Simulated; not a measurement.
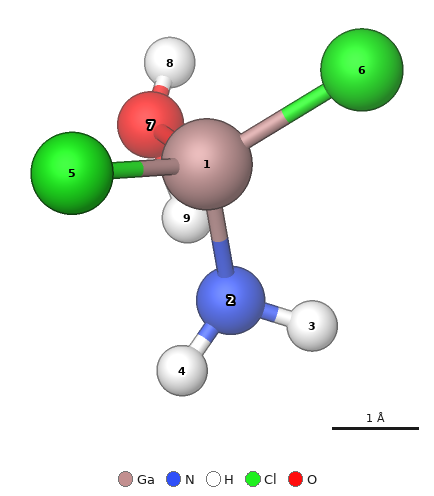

*The starting structure (ball-and-stick view, seen at an oblique angle; atoms are numbered from 1 in the order of the input). Sticks mark near contacts.*

Bond lengths as drawn: Cl–Ga 2.16 to 2.17 Å, Ga–N 1.95 Å, Ga–O 1.95 Å, H–N 1.01 Å and H–O 0.95 to 1.17 Å.

## Run report: GaNH4Cl2O, molecular dynamics (part 1 of 3)

System: GaNH4Cl2O.
Method: RHF/def2-SVP.

It belongs to a series of runs on one base structure; here: dynamics from the highest image of the converged band. Figures and captions count atoms from 1; the log counts them from 0 in places.

**Input file**
```yaml
crystal:
  periodic: [false, false, false]
  atoms:
    - { symbol: Ga, position_ang: [-0.094067, 0.237027, 0.095829] }
    - { symbol: "N", position_ang: [-0.105542, 0.090629, 2.043153] }
    - { symbol: H, position_ang: [-0.788401, -0.518701, 2.462021] }
    - { symbol: H, position_ang: [0.767013, -0.029874, 2.530038] }
    - { symbol: Cl, position_ang: [1.827734, 0.18452, -0.878614] }
    - { symbol: Cl, position_ang: [-1.787116, -0.691369, -0.883421] }
    - { symbol: O, position_ang: [-0.565449, 2.002764, 0.770767] }
    - { symbol: H, position_ang: [-1.305749, 2.55765, 0.574898] }
    - { symbol: H, position_ang: [-0.485223, 1.349055, 1.738831] }
basis:
  gaussian: { orbitals: def2-SVP }
hamiltonian:
  xc: hf
md:
  timestep: 0.5
  n_steps: 200
  ensemble: nve
  temperature: 300.0
  initial_velocities: maxwell_boltzmann
  seed: 10886
```

Command:
```bash
dft run input.yaml --threads 2 --pin off --max-ram 3072MiB --backend cpu --events-out ev --progress --plain --runs-dir out
```

**Output**
```
Engine: dft, aarch64-unknown-linux-gnu
Functional definition: HF
  exchange = exact_x
  correlation = 0
1184 factors; integrals over basis functions are off by at most 4.6e-4 eV
mean field evaluation 1: about -80907.2304 eV, gradient 3.8e1 eV
mean field evaluation 2: about -80907.2749 eV, gradient 3.9e1 eV
mean field evaluation 4: about -80910.3568 eV, gradient 3.0e0 eV
mean field evaluation 8: about -80910.3840 eV, gradient 1.1e-4 eV
mean field -80910.38395478 eV, -2973.4017673101 hartree, gradient 2.0e-5 eV, S^2 0.000000; 0 other end points of the search recorded, 0 dependent functions left out
the calculation of the forces begins
reference -80910.38395478 eV, -2973.4017673101 hartree; 42, 42 occupied and 74, 74 virtual orbitals, 1184 factors
md step     0: t =     0.00 fs  T =   300.0 K  F+E_penalty+E_count = -80910.38395478 eV  E_kin = 0.271446 eV  conserved = -80910.11250878 eV  (35 SCF iters)
these checks for a lower state are left out or cut short: starts, cluster_reference, orbital_swaps, neighbouring_geometries, increment
1184 factors; integrals over basis functions are off by at most 4.6e-4 eV
mean field evaluation 16: about -80910.3781 eV, gradient 2.2e-3 eV
mean field -80910.37807361 eV, -2973.4015511813 hartree, gradient 2.7e-5 eV, S^2 0.000000; 0 other end points of the search recorded, 0 dependent functions left out
the calculation of the forces begins
reference -80910.37807361 eV, -2973.4015511813 hartree; 42, 42 occupied and 74, 74 virtual orbitals, 1184 factors
md step     1: t =     0.50 fs  T =   293.7 K  F+E_penalty+E_count = -80910.37807361 eV  E_kin = 0.265730 eV  conserved = -80910.11234330 eV  (35 SCF iters)
[... from here on the SCF iterations and repeated set-up lines of each step are left out, up to the last step ...]
md step     2: t =     1.00 fs  T =   278.2 K  F+E_penalty+E_count = -80910.36359002 eV  E_kin = 0.251760 eV  conserved = -80910.11183015 eV  (35 SCF iters)
md step     3: t =     1.50 fs  T =   262.2 K  F+E_penalty+E_count = -80910.34850954 eV  E_kin = 0.237248 eV  conserved = -80910.11126195 eV  (35 SCF iters)
md step     4: t =     2.00 fs  T =   254.8 K  F+E_penalty+E_count = -80910.34155888 eV  E_kin = 0.230553 eV  conserved = -80910.11100579 eV  (35 SCF iters)
md step     5: t =     2.50 fs  T =   260.3 K  F+E_penalty+E_count = -80910.34671473 eV  E_kin = 0.235511 eV  conserved = -80910.11120355 eV  (35 SCF iters)
md step     6: t =     3.00 fs  T =   275.7 K  F+E_penalty+E_count = -80910.36110441 eV  E_kin = 0.249450 eV  conserved = -80910.11165419 eV  (35 SCF iters)
md step     7: t =     3.50 fs  T =   293.9 K  F+E_penalty+E_count = -80910.37796765 eV  E_kin = 0.265960 eV  conserved = -80910.11200727 eV  (34 SCF iters)
md step     8: t =     4.00 fs  T =   309.3 K  F+E_penalty+E_count = -80910.39193074 eV  E_kin = 0.279887 eV  conserved = -80910.11204326 eV  (35 SCF iters)
md step     9: t =     4.50 fs  T =   321.3 K  F+E_penalty+E_count = -80910.40247472 eV  E_kin = 0.290688 eV  conserved = -80910.11178663 eV  (35 SCF iters)
md step    10: t =     5.00 fs  T =   334.1 K  F+E_penalty+E_count = -80910.41376313 eV  E_kin = 0.302326 eV  conserved = -80910.11143733 eV  (35 SCF iters)
md step    11: t =     5.50 fs  T =   354.2 K  F+E_penalty+E_count = -80910.43169449 eV  E_kin = 0.320447 eV  conserved = -80910.11124728 eV  (35 SCF iters)
md step    12: t =     6.00 fs  T =   385.3 K  F+E_penalty+E_count = -80910.46007454 eV  E_kin = 0.348665 eV  conserved = -80910.11140907 eV  (35 SCF iters)
md step    13: t =     6.50 fs  T =   426.3 K  F+E_penalty+E_count = -80910.49766936 eV  E_kin = 0.385703 eV  conserved = -80910.11196587 eV  (35 SCF iters)
md step    14: t =     7.00 fs  T =   469.5 K  F+E_penalty+E_count = -80910.53757520 eV  E_kin = 0.424843 eV  conserved = -80910.11273234 eV  (35 SCF iters)
md step    15: t =     7.50 fs  T =   504.7 K  F+E_penalty+E_count = -80910.57000031 eV  E_kin = 0.456703 eV  conserved = -80910.11329763 eV  (35 SCF iters)
md step    16: t =     8.00 fs  T =   525.0 K  F+E_penalty+E_count = -80910.58822367 eV  E_kin = 0.474993 eV  conserved = -80910.11323074 eV  (34 SCF iters)
md step    17: t =     8.50 fs  T =   532.8 K  F+E_penalty+E_count = -80910.59453597 eV  E_kin = 0.482044 eV  conserved = -80910.11249235 eV  (34 SCF iters)
md step    18: t =     9.00 fs  T =   540.2 K  F+E_penalty+E_count = -80910.60040560 eV  E_kin = 0.488742 eV  conserved = -80910.11166402 eV  (35 SCF iters)
md step    19: t =     9.50 fs  T =   559.8 K  F+E_penalty+E_count = -80910.61807883 eV  E_kin = 0.506563 eV  conserved = -80910.11151603 eV  (35 SCF iters)
md step    20: t =    10.00 fs  T =   594.1 K  F+E_penalty+E_count = -80910.64981873 eV  E_kin = 0.537589 eV  conserved = -80910.11222996 eV  (36 SCF iters)
md step    21: t =    10.50 fs  T =   632.3 K  F+E_penalty+E_count = -80910.68533367 eV  E_kin = 0.572091 eV  conserved = -80910.11324280 eV  (35 SCF iters)
md step    22: t =    11.00 fs  T =   658.5 K  F+E_penalty+E_count = -80910.70965763 eV  E_kin = 0.595802 eV  conserved = -80910.11385567 eV  (35 SCF iters)
md step    23: t =    11.50 fs  T =   662.7 K  F+E_penalty+E_count = -80910.71337936 eV  E_kin = 0.599606 eV  conserved = -80910.11377356 eV  (35 SCF iters)
md step    24: t =    12.00 fs  T =   645.8 K  F+E_penalty+E_count = -80910.69743863 eV  E_kin = 0.584317 eV  conserved = -80910.11312139 eV  (35 SCF iters)
md step    25: t =    12.50 fs  T =   618.3 K  F+E_penalty+E_count = -80910.67168060 eV  E_kin = 0.559479 eV  conserved = -80910.11220158 eV  (35 SCF iters)
md step    26: t =    13.00 fs  T =   595.8 K  F+E_penalty+E_count = -80910.65037909 eV  E_kin = 0.539063 eV  conserved = -80910.11131574 eV  (35 SCF iters)
md step    27: t =    13.50 fs  T =   593.2 K  F+E_penalty+E_count = -80910.64744769 eV  E_kin = 0.536738 eV  conserved = -80910.11071012 eV  (35 SCF iters)
md step    28: t =    14.00 fs  T =   620.9 K  F+E_penalty+E_count = -80910.67240954 eV  E_kin = 0.561844 eV  conserved = -80910.11056568 eV  (35 SCF iters)
md step    29: t =    14.50 fs  T =   681.3 K  F+E_penalty+E_count = -80910.72744766 eV  E_kin = 0.616467 eV  conserved = -80910.11098022 eV  (35 SCF iters)
md step    30: t =    15.00 fs  T =   767.0 K  F+E_penalty+E_count = -80910.80592584 eV  E_kin = 0.694003 eV  conserved = -80910.11192313 eV  (34 SCF iters)
md step    31: t =    15.50 fs  T =   862.0 K  F+E_penalty+E_count = -80910.89311896 eV  E_kin = 0.779951 eV  conserved = -80910.11316842 eV  (35 SCF iters)
md step    32: t =    16.00 fs  T =   945.9 K  F+E_penalty+E_count = -80910.97008385 eV  E_kin = 0.855825 eV  conserved = -80910.11425885 eV  (35 SCF iters)
md step    33: t =    16.50 fs  T =  1001.8 K  F+E_penalty+E_count = -80911.02101605 eV  E_kin = 0.906423 eV  conserved = -80910.11459275 eV  (35 SCF iters)
md step    34: t =    17.00 fs  T =  1026.2 K  F+E_penalty+E_count = -80911.04233114 eV  E_kin = 0.928559 eV  conserved = -80910.11377182 eV  (35 SCF iters)
md step    35: t =    17.50 fs  T =  1034.2 K  F+E_penalty+E_count = -80911.04794061 eV  E_kin = 0.935801 eV  conserved = -80910.11213967 eV  (35 SCF iters)
md step    36: t =    18.00 fs  T =  1052.4 K  F+E_penalty+E_count = -80911.06313367 eV  E_kin = 0.952217 eV  conserved = -80910.11091663 eV  (35 SCF iters)
md step    37: t =    18.50 fs  T =  1099.7 K  F+E_penalty+E_count = -80911.10626588 eV  E_kin = 0.995033 eV  conserved = -80910.11123308 eV  (35 SCF iters)
md step    38: t =    19.00 fs  T =  1171.3 K  F+E_penalty+E_count = -80911.17263242 eV  E_kin = 1.059791 eV  conserved = -80910.11284157 eV  (34 SCF iters)
md step    39: t =    19.50 fs  T =  1241.9 K  F+E_penalty+E_count = -80911.23806865 eV  E_kin = 1.123706 eV  conserved = -80910.11436248 eV  (35 SCF iters)
md step    40: t =    20.00 fs  T =  1286.4 K  F+E_penalty+E_count = -80911.27876347 eV  E_kin = 1.163978 eV  conserved = -80910.11478540 eV  (35 SCF iters)
md step    41: t =    20.50 fs  T =  1295.8 K  F+E_penalty+E_count = -80911.28664675 eV  E_kin = 1.172482 eV  conserved = -80910.11416519 eV  (36 SCF iters)
md step    42: t =    21.00 fs  T =  1278.2 K  F+E_penalty+E_count = -80911.26967291 eV  E_kin = 1.156560 eV  conserved = -80910.11311340 eV  (35 SCF iters)
md step    43: t =    21.50 fs  T =  1250.0 K  F+E_penalty+E_count = -80911.24321301 eV  E_kin = 1.131057 eV  conserved = -80910.11215614 eV  (34 SCF iters)
md step    44: t =    22.00 fs  T =  1227.2 K  F+E_penalty+E_count = -80911.22188978 eV  E_kin = 1.110355 eV  conserved = -80910.11153469 eV  (35 SCF iters)
md step    45: t =    22.50 fs  T =  1220.3 K  F+E_penalty+E_count = -80911.21540130 eV  E_kin = 1.104107 eV  conserved = -80910.11129420 eV  (35 SCF iters)
md step    46: t =    23.00 fs  T =  1233.5 K  F+E_penalty+E_count = -80911.22747031 eV  E_kin = 1.116075 eV  conserved = -80910.11139564 eV  (35 SCF iters)
md step    47: t =    23.50 fs  T =  1265.0 K  F+E_penalty+E_count = -80911.25634782 eV  E_kin = 1.144586 eV  conserved = -80910.11176160 eV  (34 SCF iters)
md step    48: t =    24.00 fs  T =  1308.3 K  F+E_penalty+E_count = -80911.29607962 eV  E_kin = 1.183786 eV  conserved = -80910.11229371 eV  (34 SCF iters)
md step    49: t =    24.50 fs  T =  1354.2 K  F+E_penalty+E_count = -80911.33818742 eV  E_kin = 1.225295 eV  conserved = -80910.11289220 eV  (34 SCF iters)
md step    50: t =    25.00 fs  T =  1392.5 K  F+E_penalty+E_count = -80911.37344637 eV  E_kin = 1.259999 eV  conserved = -80910.11344757 eV  (34 SCF iters)
md step    51: t =    25.50 fs  T =  1414.8 K  F+E_penalty+E_count = -80911.39389038 eV  E_kin = 1.280128 eV  conserved = -80910.11376245 eV  (35 SCF iters)
md step    52: t =    26.00 fs  T =  1417.3 K  F+E_penalty+E_count = -80911.39596281 eV  E_kin = 1.282411 eV  conserved = -80910.11355157 eV  (35 SCF iters)
md step    53: t =    26.50 fs  T =  1405.4 K  F+E_penalty+E_count = -80911.38436095 eV  E_kin = 1.271595 eV  conserved = -80910.11276571 eV  (34 SCF iters)
md step    54: t =    27.00 fs  T =  1392.4 K  F+E_penalty+E_count = -80911.37186898 eV  E_kin = 1.259902 eV  conserved = -80910.11196694 eV  (35 SCF iters)
md step    55: t =    27.50 fs  T =  1391.2 K  F+E_penalty+E_count = -80911.37071060 eV  E_kin = 1.258784 eV  conserved = -80910.11192617 eV  (35 SCF iters)
md step    56: t =    28.00 fs  T =  1402.5 K  F+E_penalty+E_count = -80911.38165364 eV  E_kin = 1.268989 eV  conserved = -80910.11266486 eV  (35 SCF iters)
md step    57: t =    28.50 fs  T =  1415.0 K  F+E_penalty+E_count = -80911.39372062 eV  E_kin = 1.280295 eV  conserved = -80910.11342595 eV  (34 SCF iters)
md step    58: t =    29.00 fs  T =  1416.0 K  F+E_penalty+E_count = -80911.39484788 eV  E_kin = 1.281216 eV  conserved = -80910.11363221 eV  (35 SCF iters)
md step    59: t =    29.50 fs  T =  1400.5 K  F+E_penalty+E_count = -80911.38059857 eV  E_kin = 1.267245 eV  conserved = -80910.11335323 eV  (35 SCF iters)
md step    60: t =    30.00 fs  T =  1371.5 K  F+E_penalty+E_count = -80911.35391794 eV  E_kin = 1.240989 eV  conserved = -80910.11292933 eV  (35 SCF iters)
md step    61: t =    30.50 fs  T =  1335.0 K  F+E_penalty+E_count = -80911.32049147 eV  E_kin = 1.207930 eV  conserved = -80910.11256129 eV  (35 SCF iters)
md step    62: t =    31.00 fs  T =  1296.8 K  F+E_penalty+E_count = -80911.28563848 eV  E_kin = 1.173382 eV  conserved = -80910.11225600 eV  (37 SCF iters)
md step    63: t =    31.50 fs  T =  1262.1 K  F+E_penalty+E_count = -80911.25396019 eV  E_kin = 1.142010 eV  conserved = -80910.11195010 eV  (35 SCF iters)
md step    64: t =    32.00 fs  T =  1236.2 K  F+E_penalty+E_count = -80911.23012466 eV  E_kin = 1.118502 eV  conserved = -80910.11162249 eV  (35 SCF iters)
md step    65: t =    32.50 fs  T =  1224.2 K  F+E_penalty+E_count = -80911.21905572 eV  E_kin = 1.107689 eV  conserved = -80910.11136708 eV  (34 SCF iters)
md step    66: t =    33.00 fs  T =  1230.1 K  F+E_penalty+E_count = -80911.22438869 eV  E_kin = 1.112982 eV  conserved = -80910.11140697 eV  (35 SCF iters)
md step    67: t =    33.50 fs  T =  1252.4 K  F+E_penalty+E_count = -80911.24515824 eV  E_kin = 1.133208 eV  conserved = -80910.11194993 eV  (34 SCF iters)
md step    68: t =    34.00 fs  T =  1282.1 K  F+E_penalty+E_count = -80911.27300660 eV  E_kin = 1.160103 eV  conserved = -80910.11290399 eV  (34 SCF iters)
md step    69: t =    34.50 fs  T =  1304.4 K  F+E_penalty+E_count = -80911.29394749 eV  E_kin = 1.180203 eV  conserved = -80910.11374420 eV  (34 SCF iters)
md step    70: t =    35.00 fs  T =  1306.8 K  F+E_penalty+E_count = -80911.29624804 eV  E_kin = 1.182412 eV  conserved = -80910.11383614 eV  (35 SCF iters)
md step    71: t =    35.50 fs  T =  1289.1 K  F+E_penalty+E_count = -80911.27946130 eV  E_kin = 1.166400 eV  conserved = -80910.11306126 eV  (35 SCF iters)
md step    72: t =    36.00 fs  T =  1263.9 K  F+E_penalty+E_count = -80911.25571259 eV  E_kin = 1.143635 eV  conserved = -80910.11207756 eV  (35 SCF iters)
md step    73: t =    36.50 fs  T =  1246.9 K  F+E_penalty+E_count = -80911.23996432 eV  E_kin = 1.128244 eV  conserved = -80910.11172018 eV  (35 SCF iters)
md step    74: t =    37.00 fs  T =  1244.2 K  F+E_penalty+E_count = -80911.23792963 eV  E_kin = 1.125787 eV  conserved = -80910.11214254 eV  (39 SCF iters)
md step    75: t =    37.50 fs  T =  1249.6 K  F+E_penalty+E_count = -80911.24351069 eV  E_kin = 1.130682 eV  conserved = -80910.11282866 eV  (38 SCF iters)
md step    76: t =    38.00 fs  T =  1251.7 K  F+E_penalty+E_count = -80911.24589975 eV  E_kin = 1.132592 eV  conserved = -80910.11330795 eV  (38 SCF iters)
md step    77: t =    38.50 fs  T =  1241.4 K  F+E_penalty+E_count = -80911.23670914 eV  E_kin = 1.123213 eV  conserved = -80910.11349620 eV  (40 SCF iters)
md step    78: t =    39.00 fs  T =  1214.1 K  F+E_penalty+E_count = -80911.21195380 eV  E_kin = 1.098501 eV  conserved = -80910.11345257 eV  (38 SCF iters)
md step    79: t =    39.50 fs  T =  1169.9 K  F+E_penalty+E_count = -80911.17165957 eV  E_kin = 1.058513 eV  conserved = -80910.11314650 eV  (39 SCF iters)
md step    80: t =    40.00 fs  T =  1113.8 K  F+E_penalty+E_count = -80911.12033942 eV  E_kin = 1.007827 eV  conserved = -80910.11251194 eV  (39 SCF iters)
md step    81: t =    40.50 fs  T =  1056.7 K  F+E_penalty+E_count = -80911.06772624 eV  E_kin = 0.956087 eV  conserved = -80910.11163947 eV  (38 SCF iters)
md step    82: t =    41.00 fs  T =  1012.6 K  F+E_penalty+E_count = -80911.02711232 eV  E_kin = 0.916246 eV  conserved = -80910.11086658 eV  (29 SCF iters)
md step    83: t =    41.50 fs  T =   994.1 K  F+E_penalty+E_count = -80911.01012014 eV  E_kin = 0.899492 eV  conserved = -80910.11062807 eV  (29 SCF iters)
md step    84: t =    42.00 fs  T =  1004.7 K  F+E_penalty+E_count = -80911.02023136 eV  E_kin = 0.909094 eV  conserved = -80910.11113761 eV  (29 SCF iters)
md step    85: t =    42.50 fs  T =  1036.2 K  F+E_penalty+E_count = -80911.04972084 eV  E_kin = 0.937532 eV  conserved = -80910.11218908 eV  (29 SCF iters)
md step    86: t =    43.00 fs  T =  1071.6 K  F+E_penalty+E_count = -80911.08288316 eV  E_kin = 0.969626 eV  conserved = -80910.11325755 eV  (29 SCF iters)
md step    87: t =    43.50 fs  T =  1094.5 K  F+E_penalty+E_count = -80911.10407894 eV  E_kin = 0.990301 eV  conserved = -80910.11377791 eV  (29 SCF iters)
md step    88: t =    44.00 fs  T =  1097.3 K  F+E_penalty+E_count = -80911.10630169 eV  E_kin = 0.992859 eV  conserved = -80910.11344313 eV  (29 SCF iters)
md step    89: t =    44.50 fs  T =  1086.5 K  F+E_penalty+E_count = -80911.09553056 eV  E_kin = 0.983069 eV  conserved = -80910.11246158 eV  (29 SCF iters)
md step    90: t =    45.00 fs  T =  1078.2 K  F+E_penalty+E_count = -80911.08712339 eV  E_kin = 0.975567 eV  conserved = -80910.11155679 eV  (29 SCF iters)
md step    91: t =    45.50 fs  T =  1086.9 K  F+E_penalty+E_count = -80911.09487363 eV  E_kin = 0.983449 eV  conserved = -80910.11142428 eV  (29 SCF iters)
md step    92: t =    46.00 fs  T =  1114.7 K  F+E_penalty+E_count = -80911.12074749 eV  E_kin = 1.008644 eV  conserved = -80910.11210375 eV  (29 SCF iters)
md step    93: t =    46.50 fs  T =  1150.6 K  F+E_penalty+E_count = -80911.15410780 eV  E_kin = 1.041049 eV  conserved = -80910.11305909 eV  (29 SCF iters)
md step    94: t =    47.00 fs  T =  1177.8 K  F+E_penalty+E_count = -80911.17945530 eV  E_kin = 1.065676 eV  conserved = -80910.11377964 eV  (29 SCF iters)
md step    95: t =    47.50 fs  T =  1183.0 K  F+E_penalty+E_count = -80911.18446960 eV  E_kin = 1.070426 eV  conserved = -80910.11404350 eV  (29 SCF iters)
md step    96: t =    48.00 fs  T =  1160.8 K  F+E_penalty+E_count = -80911.16407522 eV  E_kin = 1.050286 eV  conserved = -80910.11378924 eV  (29 SCF iters)
md step    97: t =    48.50 fs  T =  1114.7 K  F+E_penalty+E_count = -80911.12166029 eV  E_kin = 1.008583 eV  conserved = -80910.11307769 eV  (29 SCF iters)
md step    98: t =    49.00 fs  T =  1056.4 K  F+E_penalty+E_count = -80911.06801239 eV  E_kin = 0.955852 eV  conserved = -80910.11216046 eV  (29 SCF iters)
md step    99: t =    49.50 fs  T =  1001.0 K  F+E_penalty+E_count = -80911.01717303 eV  E_kin = 0.905732 eV  conserved = -80910.11144131 eV  (29 SCF iters)
md step   100: t =    50.00 fs  T =   960.6 K  F+E_penalty+E_count = -80910.98035538 eV  E_kin = 0.869161 eV  conserved = -80910.11119487 eV  (29 SCF iters)
md step   101: t =    50.50 fs  T =   939.8 K  F+E_penalty+E_count = -80910.96172826 eV  E_kin = 0.850311 eV  conserved = -80910.11141678 eV  (29 SCF iters)
md step   102: t =    51.00 fs  T =   935.4 K  F+E_penalty+E_count = -80910.95828873 eV  E_kin = 0.846364 eV  conserved = -80910.11192442 eV  (29 SCF iters)
md step   103: t =    51.50 fs  T =   939.5 K  F+E_penalty+E_count = -80910.96255351 eV  E_kin = 0.850040 eV  conserved = -80910.11251337 eV  (30 SCF iters)
md step   104: t =    52.00 fs  T =   942.6 K  F+E_penalty+E_count = -80910.96585370 eV  E_kin = 0.852874 eV  conserved = -80910.11297925 eV  (39 SCF iters)
md step   105: t =    52.50 fs  T =   937.8 K  F+E_penalty+E_count = -80910.96167474 eV  E_kin = 0.848580 eV  conserved = -80910.11309523 eV  (40 SCF iters)
md step   106: t =    53.00 fs  T =   924.3 K  F+E_penalty+E_count = -80910.94902619 eV  E_kin = 0.836286 eV  conserved = -80910.11273985 eV  (39 SCF iters)
md step   107: t =    53.50 fs  T =   908.2 K  F+E_penalty+E_count = -80910.93386401 eV  E_kin = 0.821734 eV  conserved = -80910.11213048 eV  (39 SCF iters)
```

Time and hardware: the run behind this (9 atoms in its input) took 6.5 min of wall time on 2 threads of Arm Neoverse V1, with a peak memory of 0.27 GiB. The host was shared, and the program was a development build.
